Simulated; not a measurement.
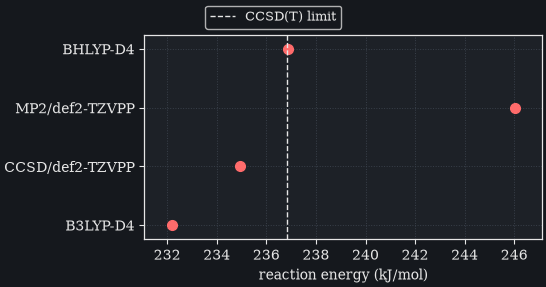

Electronic reaction energy of CH₁₀BNSi₂ (BN([SiH3])[SiH2]C) + CH₈OSi₂ (C[SiH](O)[SiH3]) → BSi₂H₇O (B[SiH](O)[SiH3]) + C₂H₁₁NSi₂ (C[SiH2]N(C)[SiH3]) (SMILES in brackets) at several levels (functionals in def2-TZVPP unless a basis is named), isolated molecules at PBE0-D4 triple-zeta geometries, minima by their frequencies, no zero-point or thermal terms. The line is frozen-core CCSD(T) at the basis limit (MP2 extrapolated from triple and quadruple zeta, plus CCSD(T) less MP2 in a smaller set). The distance of MP2/def2-TZVPP and CCSD/def2-TZVPP to the limit includes basis error.

### What do zero-point energy and temperature add?

Zero-point change −2.5 kJ/mol; at 298.15 K and 1 bar the CCSD(T) limit plus thermal terms gives an enthalpy of reaction of 236.1 and a free energy of 230.4 kJ/mol (harmonic PBE0-D4 modes, ideal gas).

### What range do the values span, the line included?

From 232.2 kJ/mol (B3LYP-D4) to 246.0 kJ/mol (MP2/def2-TZVPP).

Known limits of this run: one conformer of each flexible molecule.
